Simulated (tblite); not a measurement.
**Saddle-point search of C₃H₈OSSi**

The run: saddle-point search of C₃H₈OSSi. Method and program: GFN2-xTB saddle search (eigenvector following) and harmonic vibrations, gas phase (tblite 0.8.0).

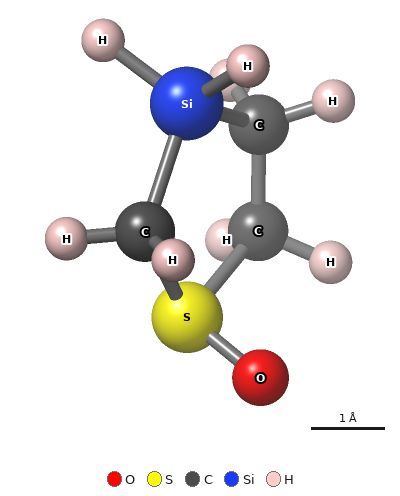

**Figure 1.** The structure as given in the input (ball-and-stick view, seen at a tilt).

**The input**
```
{"job": {"xc": "GFN2-xTB", "basis": "xTB", "kind": "saddle"}, "charge": 0, "multiplicity": 1}
O     -1.538429     1.381074     1.728505
S     -1.512174     0.893965     0.346695
C     -1.054335    -0.921113     0.484414
C      0.322063    -1.335596    -0.022247
Si     1.317278     0.155599    -0.673059
C      0.065968     1.545130    -0.373852
H     -1.177508    -1.123488     1.547892
H     -1.847171    -1.431265    -0.058870
H      0.214499    -2.088987    -0.803507
H      0.873232    -1.817002     0.784158
H      1.596710     0.026304    -2.106591
H      2.545426     0.365312     0.094644
H     -0.221034     2.060377    -1.285451
H      0.415473     2.289689     0.337269
```

The first line tells a small driver script what to run in tblite; the rest is the geometry in Å.

Launched with:
```bash
OMP_NUM_THREADS=1 python <driver script> task.json out
```

**What the program printed**
```
step      E/eV     max force
  0    -530.88697   0.0568
  1    -530.89158   0.0519
  2    -530.89825   0.1145
  3    -530.89436   0.0181
  4    -530.89862   0.0352
  5    -530.90366   0.0479
  6    -530.90948   0.0294
  7    -530.91837   0.0600
  8    -530.91299   0.0237
  9    -530.91816   0.0307
 10    -530.92365   0.0358
 11    -530.92941   0.0292
 12    -530.93770   0.0449
 13    -530.94624   0.0574
 14    -530.95457   0.0927
 15    -530.95935   0.1740
 16    -530.95820   0.0282
 17    -530.96257   0.0282
 18    -530.96898   0.0347
 19    -530.97513   0.0347
 20    -530.98087   0.0327
 21    -530.98800   0.0284
 22    -530.99533   0.0684
 23    -530.99142   0.0195
 24    -530.99538   0.0287
 25    -530.99823   0.0330
 26    -530.99984   0.0216
 27    -531.00010   0.0200
 28    -531.00012   0.0107
 29    -531.00012   0.0010
lowest wavenumbers (cm-1): -25.6 128.6 271.2 304.6 343.5 426.9
```

**Trajectory as extended XYZ (Å, eV, eV/Å), 12 frames, from step=0 to step=29**
```
14
Properties=species:S:1:pos:R:3:forces:R:3 step=0 energy=-530.88697
O    -1.5384    1.3811    1.7285    0.0070  -0.0020   0.0150
S    -1.5122    0.8940    0.3467    0.0000   0.0000  -0.0040
C    -1.0543   -0.9211    0.4844    0.0240   0.0070   0.0510
C     0.3221   -1.3356   -0.0222   -0.0190  -0.0090  -0.0360
Si    1.3173    0.1556   -0.6731    0.0080  -0.0070   0.0020
C     0.0660    1.5451   -0.3739    0.0280   0.0080   0.0360
H    -1.1775   -1.1235    1.5479    0.0000   0.0100  -0.0310
H    -1.8472   -1.4313   -0.0589   -0.0330  -0.0190  -0.0190
H     0.2145   -2.0890   -0.8035    0.0000   0.0260   0.0040
H     0.8732   -1.8170    0.7842    0.0120  -0.0130   0.0250
H     1.5967    0.0263   -2.1066    0.0050  -0.0020   0.0060
H     2.5454    0.3653    0.0946    0.0020   0.0060  -0.0010
H    -0.2210    2.0604   -1.2855   -0.0170   0.0100  -0.0330
H     0.4155    2.2897    0.3373   -0.0180  -0.0150  -0.0170
14
Properties=species:S:1:pos:R:3:forces:R:3 step=2 energy=-530.89825
O    -1.4149    1.3755    1.7970    0.0120  -0.0390  -0.1070
S    -1.4950    0.9028    0.4098    0.0450   0.0460   0.0930
C    -1.0541   -0.9195    0.4995    0.0040  -0.0030   0.0030
C     0.3004   -1.3389   -0.0603    0.0150  -0.0250  -0.0050
Si    1.3318    0.1667   -0.6196    0.0120   0.0100   0.0010
C     0.0378    1.5379   -0.4196   -0.0050   0.0660  -0.0140
H    -1.1406   -1.1327    1.5637    0.0030  -0.0010  -0.0090
H    -1.8720   -1.4164   -0.0216    0.0030   0.0050   0.0070
H     0.1570   -2.0252   -0.8971    0.0010   0.0400   0.0310
H     0.8468   -1.8997    0.7002   -0.0290   0.0170  -0.0460
H     1.7231    0.0421   -2.0296    0.0000   0.0060   0.0490
H     2.4975    0.3934    0.2389   -0.0420  -0.0050  -0.0120
H    -0.2936    1.9537   -1.3711    0.0190  -0.0510   0.0830
H     0.3759    2.3602    0.2098   -0.0380  -0.0640  -0.0730
14
Properties=species:S:1:pos:R:3:forces:R:3 step=5 energy=-530.90366
O    -1.3780    1.3741    1.8117    0.0150  -0.0150  -0.0360
S    -1.4874    0.9059    0.4266    0.0180   0.0170   0.0410
C    -1.0537   -0.9185    0.5024    0.0000   0.0010   0.0030
C     0.2954   -1.3379   -0.0694    0.0030  -0.0060  -0.0050
Si    1.3342    0.1700   -0.6053    0.0040   0.0050   0.0050
C     0.0306    1.5341   -0.4305   -0.0050   0.0210  -0.0080
H    -1.1326   -1.1371    1.5659    0.0030  -0.0020  -0.0020
H    -1.8767   -1.4104   -0.0149   -0.0010   0.0040   0.0040
H     0.1437   -2.0058   -0.9179   -0.0040   0.0160   0.0000
H     0.8392   -1.9169    0.6774   -0.0100  -0.0020  -0.0190
H     1.7520    0.0480   -2.0062    0.0110   0.0040   0.0210
H     2.4806    0.3999    0.2748   -0.0180   0.0010   0.0090
H    -0.3120    1.9204   -1.3881    0.0000  -0.0270   0.0220
H     0.3645    2.3742    0.1735   -0.0160  -0.0160  -0.0350
14
Properties=species:S:1:pos:R:3:forces:R:3 step=7 energy=-530.91837
O    -1.2891    1.3720    1.8475    0.0170  -0.0160  -0.0400
S    -1.4701    0.9128    0.4669    0.0250   0.0210   0.0440
C    -1.0518   -0.9161    0.5119    0.0040  -0.0040   0.0020
C     0.2816   -1.3365   -0.0952    0.0060  -0.0190  -0.0090
Si    1.3410    0.1781   -0.5691    0.0070   0.0050   0.0060
C     0.0120    1.5249   -0.4595   -0.0060   0.0300  -0.0160
H    -1.1061   -1.1442    1.5750    0.0060  -0.0020  -0.0050
H    -1.8901   -1.3981    0.0098    0.0010   0.0050   0.0070
H     0.1063   -1.9569   -0.9757   -0.0030   0.0300   0.0160
H     0.8202   -1.9648    0.6155   -0.0220   0.0090  -0.0360
H     1.8310    0.0632   -1.9475    0.0100   0.0050   0.0340
H     2.4373    0.4159    0.3708   -0.0280   0.0000   0.0060
H    -0.3578    1.8397   -1.4336    0.0050  -0.0330   0.0360
H     0.3357    2.4100    0.0834   -0.0230  -0.0310  -0.0460
14
Properties=species:S:1:pos:R:3:forces:R:3 step=10 energy=-530.92365
O    -1.2624    1.3719    1.8558    0.0200  -0.0080  -0.0160
S    -1.4642    0.9148    0.4780    0.0140   0.0100   0.0270
C    -1.0506   -0.9152    0.5149    0.0010   0.0000   0.0020
C     0.2773   -1.3353   -0.1035    0.0000  -0.0040  -0.0070
Si    1.3425    0.1805   -0.5580    0.0030   0.0040   0.0080
C     0.0067    1.5212   -0.4680   -0.0060   0.0110  -0.0100
H    -1.0964   -1.1456    1.5778    0.0060  -0.0020   0.0000
H    -1.8935   -1.3950    0.0187   -0.0030   0.0040   0.0060
H     0.0947   -1.9397   -0.9927   -0.0070   0.0170  -0.0050
H     0.8136   -1.9781    0.5947   -0.0090  -0.0050  -0.0210
H     1.8541    0.0682   -1.9279    0.0160   0.0040   0.0210
H     2.4221    0.4202    0.3993   -0.0180   0.0020   0.0170
H    -0.3704    1.8142   -1.4451   -0.0050  -0.0250   0.0090
H     0.3264    2.4179    0.0561   -0.0140  -0.0080  -0.0320
14
Properties=species:S:1:pos:R:3:forces:R:3 step=13 energy=-530.94624
O    -1.1408    1.3683    1.8936    0.0180  -0.0170  -0.0440
S    -1.4367    0.9243    0.5281    0.0270   0.0190   0.0470
C    -1.0478   -0.9115    0.5245    0.0010   0.0010   0.0030
C     0.2609   -1.3300   -0.1341    0.0020  -0.0080  -0.0080
Si    1.3480    0.1908   -0.5133    0.0060   0.0060   0.0080
C    -0.0162    1.5060   -0.5032   -0.0090   0.0220  -0.0140
H    -1.0665   -1.1577    1.5847    0.0060  -0.0020  -0.0020
H    -1.9079   -1.3765    0.0438   -0.0010   0.0050   0.0070
H     0.0522   -1.8738   -1.0567   -0.0050   0.0230   0.0020
H     0.7879   -2.0275    0.5173   -0.0140   0.0000  -0.0270
H     1.9458    0.0884   -1.8487    0.0130   0.0050   0.0300
H     2.3590    0.4407    0.5135   -0.0260   0.0010   0.0120
H    -0.4256    1.7082   -1.4910    0.0020  -0.0300   0.0280
H     0.2877    2.4503   -0.0586   -0.0200  -0.0240  -0.0400
14
Properties=species:S:1:pos:R:3:forces:R:3 step=15 energy=-530.95935
O    -1.0253    1.3528    1.9323   -0.0050  -0.0580  -0.1640
S    -1.4078    0.9344    0.5778    0.0780   0.0380   0.1400
C    -1.0548   -0.9083    0.5171   -0.0250   0.0170   0.0190
C     0.2566   -1.3243   -0.1375   -0.0070   0.0250  -0.0020
Si    1.3472    0.1992   -0.4916    0.0000   0.0160   0.0100
C    -0.0337    1.4964   -0.5234   -0.0300   0.0410  -0.0100
H    -1.0917   -1.1911    1.5681   -0.0030   0.0030  -0.0150
H    -1.9158   -1.3416    0.0086    0.0060   0.0190   0.0110
H     0.0509   -1.8538   -1.0673   -0.0110  -0.0050  -0.0410
H     0.7768   -2.0311    0.5062    0.0130  -0.0290   0.0090
H     1.9830    0.0986   -1.8084    0.0180   0.0040   0.0150
H     2.3231    0.4625    0.5635   -0.0140   0.0050   0.0210
H    -0.4723    1.6384   -1.5101    0.0090  -0.0320   0.0560
H     0.2638    2.4679   -0.1354   -0.0290  -0.0440  -0.0470
14
Properties=species:S:1:pos:R:3:forces:R:3 step=18 energy=-530.96898
O    -1.0246    1.3670    1.9169    0.0200  -0.0070  -0.0140
S    -1.4070    0.9330    0.5705    0.0160   0.0090   0.0220
C    -1.0424   -0.9072    0.5358    0.0030  -0.0020   0.0020
C     0.2443   -1.3222   -0.1662    0.0000  -0.0080  -0.0080
Si    1.3519    0.2006   -0.4686    0.0040   0.0030   0.0080
C    -0.0369    1.4879   -0.5360   -0.0060   0.0080  -0.0130
H    -1.0285   -1.1645    1.5934    0.0070  -0.0020  -0.0020
H    -1.9202   -1.3615    0.0773    0.0000   0.0040   0.0060
H     0.0080   -1.7990   -1.1191   -0.0050   0.0220   0.0030
H     0.7596   -2.0738    0.4318   -0.0130   0.0020  -0.0250
H     2.0329    0.1101   -1.7636    0.0130   0.0050   0.0260
H     2.2884    0.4581    0.6234   -0.0220   0.0020   0.0130
H    -0.4729    1.6013   -1.5260   -0.0030  -0.0230   0.0120
H     0.2474    2.4703   -0.1697   -0.0140  -0.0130  -0.0290
14
Properties=species:S:1:pos:R:3:forces:R:3 step=21 energy=-530.98800
O    -0.9162    1.3687    1.9289    0.0150  -0.0050  -0.0110
S    -1.3771    0.9405    0.6054    0.0120   0.0060   0.0150
C    -1.0337   -0.9032    0.5489    0.0020  -0.0050   0.0020
C     0.2271   -1.3127   -0.2003    0.0000  -0.0110  -0.0080
Si    1.3541    0.2091   -0.4246    0.0050   0.0010   0.0060
C    -0.0556    1.4677   -0.5679   -0.0040   0.0060  -0.0110
H    -0.9802   -1.1666    1.6039    0.0050  -0.0010  -0.0060
H    -1.9295   -1.3519    0.1207    0.0030   0.0040   0.0070
H    -0.0389   -1.7163   -1.1794   -0.0010   0.0190   0.0110
H     0.7284   -2.1170    0.3377   -0.0140   0.0090  -0.0230
H     2.1176    0.1326   -1.6729    0.0070   0.0040   0.0220
H     2.2098    0.4717    0.7298   -0.0190   0.0000   0.0060
H    -0.5128    1.4972   -1.5544    0.0000  -0.0160   0.0120
H     0.2071    2.4802   -0.2760   -0.0110  -0.0130  -0.0210
14
Properties=species:S:1:pos:R:3:forces:R:3 step=23 energy=-530.99142
O    -0.9080    1.3742    1.9251    0.0150   0.0000   0.0000
S    -1.3745    0.9407    0.6055    0.0050   0.0010   0.0060
C    -1.0282   -0.9028    0.5555    0.0010  -0.0040   0.0020
C     0.2217   -1.3103   -0.2118   -0.0020  -0.0050  -0.0060
Si    1.3549    0.2095   -0.4144    0.0020   0.0000   0.0050
C    -0.0575    1.4628   -0.5746   -0.0020  -0.0010  -0.0050
H    -0.9551   -1.1595    1.6110    0.0050   0.0000  -0.0060
H    -1.9294   -1.3580    0.1455    0.0040   0.0040   0.0070
H    -0.0561   -1.6904   -1.1969   -0.0030   0.0140   0.0030
H     0.7187   -2.1303    0.3055   -0.0090   0.0030  -0.0170
H     2.1388    0.1374   -1.6497    0.0090   0.0030   0.0150
H     2.1898    0.4696    0.7552   -0.0130   0.0010   0.0100
H    -0.5149    1.4773   -1.5608   -0.0040  -0.0140   0.0000
H     0.1998    2.4798   -0.2953   -0.0060  -0.0020  -0.0150
14
Properties=species:S:1:pos:R:3:forces:R:3 step=26 energy=-530.99984
O    -0.8590    1.3925    1.9145    0.0020   0.0000  -0.0020
S    -1.3592    0.9423    0.6127    0.0020  -0.0010   0.0030
C    -1.0072   -0.9013    0.5784   -0.0010  -0.0100   0.0030
C     0.2006   -1.2998   -0.2553   -0.0020  -0.0130  -0.0040
Si    1.3566    0.2114   -0.3746    0.0040  -0.0010   0.0010
C    -0.0668    1.4424   -0.6025    0.0000   0.0020  -0.0030
H    -0.8629   -1.1381    1.6316    0.0000   0.0020  -0.0150
H    -1.9262   -1.3750    0.2331    0.0130   0.0060   0.0060
H    -0.1205   -1.5906   -1.2583    0.0040   0.0070   0.0190
H     0.6791   -2.1750    0.1833   -0.0110   0.0150  -0.0110
H     2.2221    0.1577   -1.5540   -0.0020   0.0010   0.0090
H     2.1038    0.4624    0.8546   -0.0070  -0.0010  -0.0050
H    -0.5292    1.3933   -1.5856    0.0010  -0.0020   0.0040
H     0.1689    2.4777   -0.3778   -0.0020  -0.0040  -0.0040
14
Properties=species:S:1:pos:R:3:forces:R:3 step=29 energy=-531.00012
O    -0.8576    1.3980    1.9104    0.0000   0.0000  -0.0010
S    -1.3583    0.9416    0.6110    0.0000   0.0000   0.0010
C    -1.0014   -0.9013    0.5837   -0.0010   0.0000   0.0000
C     0.1961   -1.2977   -0.2645    0.0000   0.0000   0.0010
Si    1.3567    0.2107   -0.3682    0.0000   0.0000   0.0000
C    -0.0674    1.4388   -0.6073    0.0000   0.0000   0.0000
H    -0.8402   -1.1314    1.6354    0.0000   0.0000   0.0000
H    -1.9228   -1.3809    0.2546    0.0000   0.0000   0.0000
H    -0.1348   -1.5705   -1.2687    0.0000   0.0000   0.0000
H     0.6703   -2.1825    0.1575    0.0000  -0.0010   0.0000
H     2.2376    0.1612   -1.5354    0.0000   0.0000   0.0000
H     2.0864    0.4577    0.8719    0.0000   0.0000   0.0000
H    -0.5289    1.3803   -1.5901    0.0000   0.0000   0.0000
H     0.1646    2.4762   -0.3903    0.0000   0.0000   0.0000
```

**Summary**

- outcome: converged
- total energy: −531.0001 eV
- point group: C1
- hardware: 1 CPU thread, shared host
- wall time: 5.8 s
- peak memory: 0.19 GiB

Hardware: one thread of AMD EPYC 7R13. The machine was shared with other jobs.
